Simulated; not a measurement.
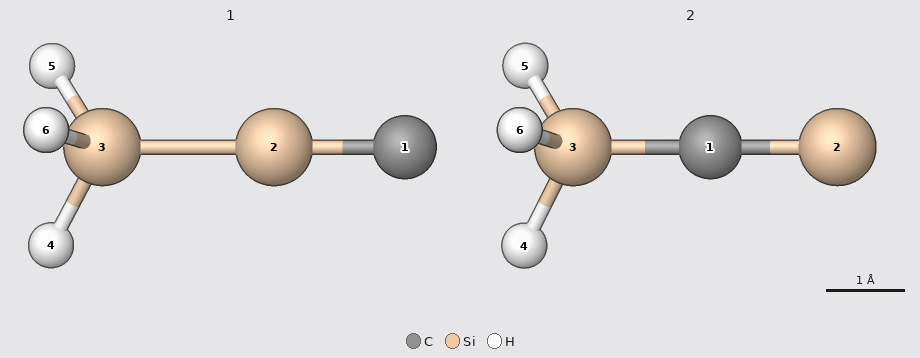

Two geometries of CH$_{3}$Si$_{2}$ (charge −1), drawn at one scale. One is the start of a relaxation, the other its converged end. A ball-and-stick model, seen at a tilt.

All numbers below come from RKS PBE0-D4/def2-TZVPD. Settings: force threshold 0.005 eV/Å; at most 200 steps.

Q: Which of the two is the end point?

A: Structure 2 is the relaxed one. Over 31 accepted moves (32 points after the start) the energy falls by 3.031 eV. The largest force component goes from 1.4 to 0.0027 eV/Å. The line search rejected the trial step at point 27 of the run, counted from 0. The forces were under the threshold at step 4 (counted from 0), but the run went on from there. C1 moves most after the best rigid fit: 2.00 Å. By element the largest moves are C 2.00 Å, Si 1.34 Å, H 0.18 Å. Near-neighbour distances that change, for instance: C1–Si3 3.920 → 1.780 Å, Si2–Si3 2.226 → 3.427 Å, C1–Si2 1.695 → 1.647 Å, Si3–H4 1.521 → 1.510 Å. New bonds form: C1–Si3 (3.92 → 1.78 Å). Bonds break: Si2–Si3 (2.23 → 3.43 Å).

The PBE0-D4/def2-TZVPD relaxation behind this (6 atoms in its input) took 79 s on 2 threads of Arm Neoverse V2. Command: `dft run in.yaml --threads 2 --pin off --events-out ev --progress --plain --max-ram 4352MiB`. The host was shared, so the time is rough. The program was a development build.
